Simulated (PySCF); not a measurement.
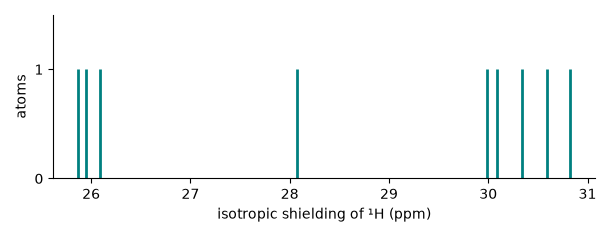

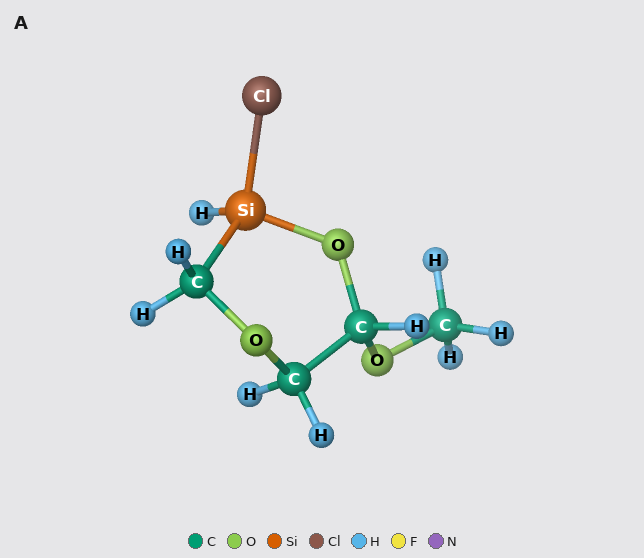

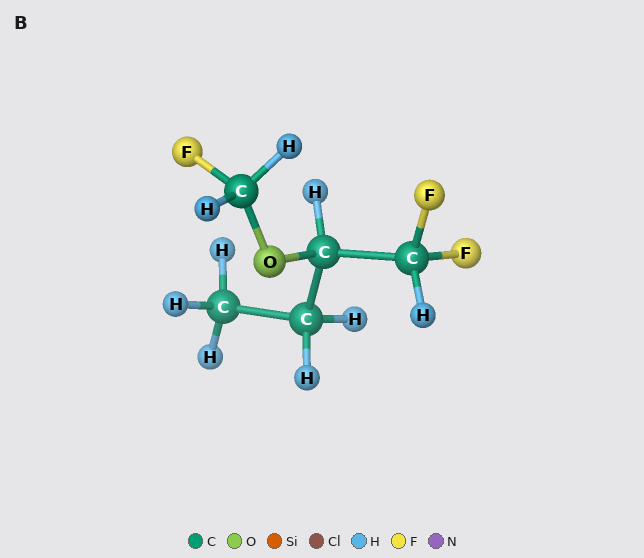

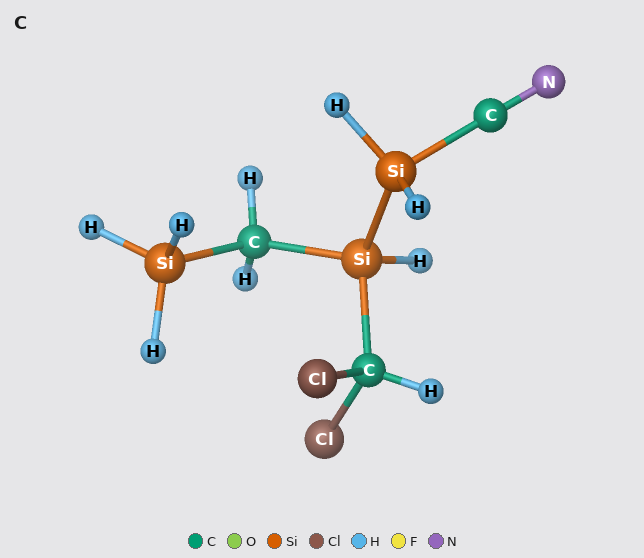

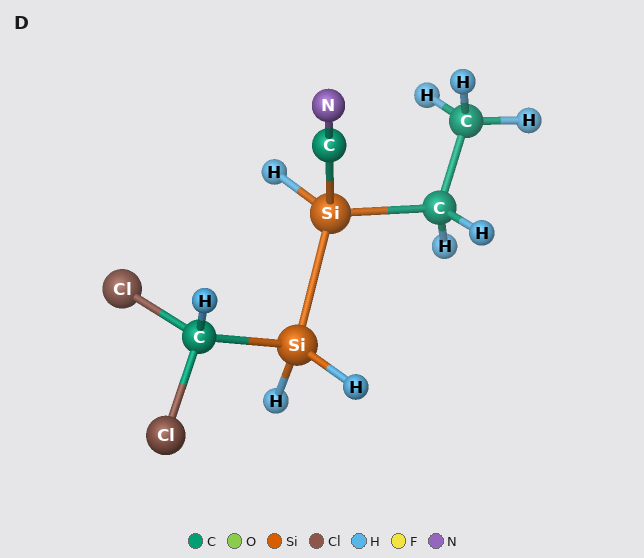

The sticks are computed shieldings of one of the molecules, for one fixed geometry (GFN2-xTB) with near-equal lines merged to their mean. Low shielding means a high chemical shift. Method: GIAO PBE0/pcSseg-1 NMR shielding, non-relativistic, gas phase (PySCF 2.14.0).

Match the spectrum to a structure.

B, `CC[C@@H](OCF)C(F)F`. Its 9 H atoms give lines at 25.87, 25.95, 26.09, 28.07, 29.99, 30.09, 30.34, 30.59, 30.83 ppm.

The geometry is semi-empirical. Around Si such bond lengths and angles can be off by a tenth of an ångström or more and by several degrees, and values that hang on the shape move with them.

Run times: 4 timed runs behind this (PBE0/pcSseg-1 NMR shielding; inputs of 18 atoms) needed 27 to 38 s of wall time each, on one thread of AMD EPYC 9R45 or Intel Xeon 6975P-C. The hosts were shared, so the times are rough.
